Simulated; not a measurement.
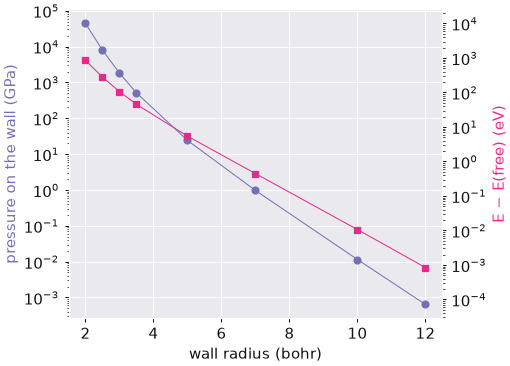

System: a free Lv atom, configuration [Rn] 5f14 6d10 7s2 7p4. It is put inside a hard spherical wall of varying radius. Level of theory: scalar-relativistic Kohn-Sham, r2SCAN, spin-unpolarised, spherical densities, finite nucleus. Computed with the in-house radial solver. The plot shows the pressure on the wall (left axis) and the energy above the free species (right axis).

Read the pressure and the energy cost of confinement.

The pressure grows from 0.00064 GPa at 12 bohr through 24 GPa at 5 bohr to 44000 GPa at 2 bohr, and the energy above the free species from 0.000841 eV through 5.41 eV to 851.3 eV. The pressure is −dE/dV with V = 4πR³/3.

Run times: 10 timed runs behind this took 0.2 to 0.23 s of wall time each (median 0.21 s), on one thread (processor not recorded).
